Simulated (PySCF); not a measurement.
## Electronic structure of C4H8O4SSi in real space

```yaml
atoms:
  - { symbol: C, position_ang: [2.9480, -0.2560, -0.1239] }
  - { symbol: O, position_ang: [1.7219, 0.3200, -0.5650] }
  - { symbol: C, position_ang: [0.6335, -0.4391, -0.4800] }
  - { symbol: O, position_ang: [0.6433, -1.5868, -0.1061] }
  - { symbol: Si, position_ang: [-0.8994, 0.5637, -1.0657] }
  - { symbol: O, position_ang: [-0.6827, 2.1785, -0.7425] }
  - { symbol: C, position_ang: [-0.1934, 2.6668, 0.3779] }
  - { symbol: O, position_ang: [0.1344, 2.0261, 1.3268] }
  - { symbol: S, position_ang: [-2.6742, -0.0857, -0.1033] }
  - { symbol: C, position_ang: [-2.5830, -1.8951, -0.3572] }
  - { symbol: H, position_ang: [3.1355, -1.1897, -0.6577] }
  - { symbol: H, position_ang: [2.8957, -0.4617, 0.9464] }
  - { symbol: H, position_ang: [3.7232, 0.4751, -0.3356] }
  - { symbol: H, position_ang: [-0.9543, 0.6288, -2.5184] }
  - { symbol: H, position_ang: [-0.1212, 3.7658, 0.3186] }
  - { symbol: H, position_ang: [-1.6033, -2.2535, -0.0636] }
  - { symbol: H, position_ang: [-2.7821, -2.1199, -1.3992] }
  - { symbol: H, position_ang: [-3.3507, -2.3308, 0.2722] }
```

Geometry: GFN2-xTB.

Method: PBE0/pcSseg-1, SCF density, gas phase, non-relativistic in PySCF 2.14.0.

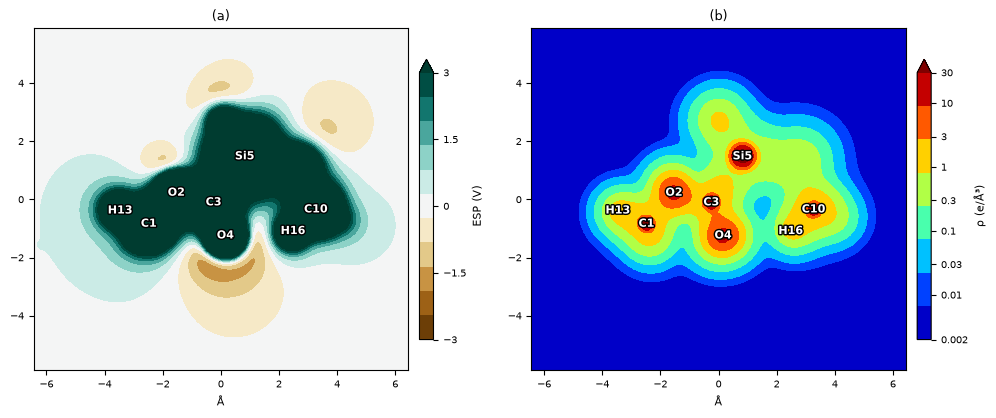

Figure 1. (a) molecular electrostatic potential; (b) electron density on the plane of atoms O2, C3 and O4.

### Interpret the plot.

Atoms in the plane: C, O, Si and H.
C–O (1.21 Å): the density is about 3.3 e/Å³ at the midpoint.
C–Si (1.92 Å): ρ is about 0.94 e/Å³ halfway.
C–H (1.08 Å): ρ at the midpoint is about 2.1 e/Å³.
C–O (1.33 Å): ρ is about 2.5 e/Å³ halfway.
In this plane, outside the dense part of the molecule, the potential is most negative (−1.7 V) near O4.

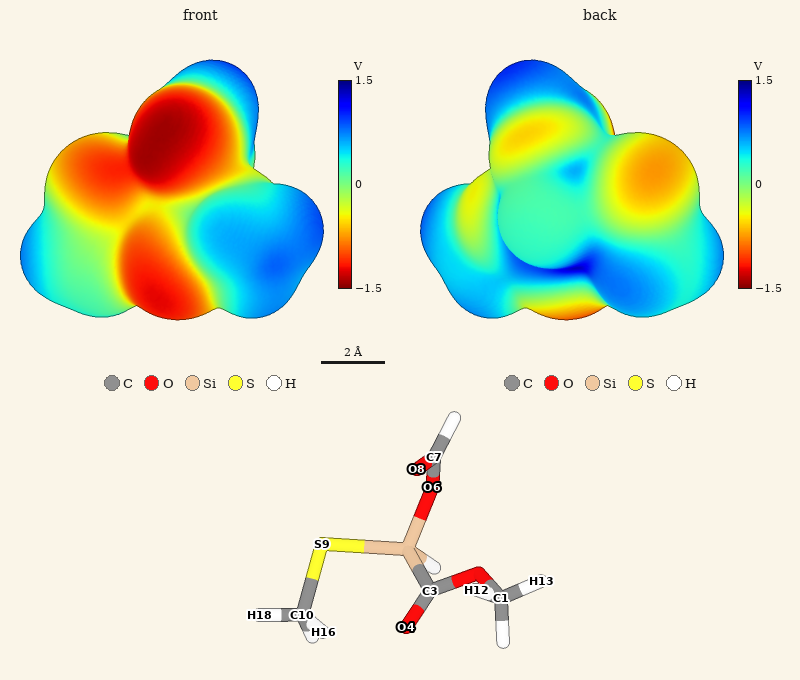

Figure 2. The electrostatic potential painted on the density surface at 0.001 e/bohr³, seen from the front and from behind; the colour scale runs from red (negative) to blue (positive). The bare structure is drawn below in the same view.

### Which sites attract a positive test charge, and which a negative one?

A positive charge is drawn to the negative regions and a negative charge to the positive ones. The most negative region (about −1.4 V) lies over O8, the most positive (about +1.2 V) over Si5. O8 is a likely acceptor of a hydrogen bond.

### What dipole moment does the calculation give?

Its dipole moment is 2.36 D.

Timing: the PBE0/pcSseg-1 NMR shielding run behind this (18 atoms in its input) took 1.8 min of wall time on one thread of Arm Neoverse N1, with a peak memory of 1.1 GiB. The host was shared, so the time is rough.
